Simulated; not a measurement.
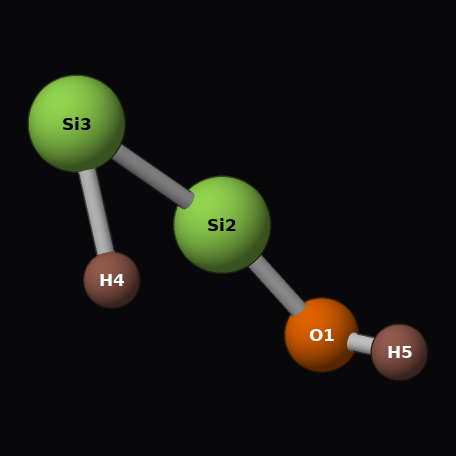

The questions are on Mulliken charges. The computed structure is the end point of a PBE0-D4/def2-TZVP optimisation. No frequency run is at hand to confirm it as a minimum. Level of theory: RKS PBE0-D4/def2-TZVP.

List the Mulliken charges.

| atom | value (e) |
| --- | --- |
| O1 | −0.48 |
| Si2 | 0.20 |
| Si3 | −0.12 |
| H4 | 0.07 |
| H5 | 0.34 |

Mulliken values depend strongly on the basis set and can even reverse the polarity of a bond.

Timing: the PBE0-D4/def2-TZVP run behind this (5 atoms in its input) took 10 s (wall time) on 2 threads of Arm Neoverse V2. The host was shared with other jobs. The program was a development build.
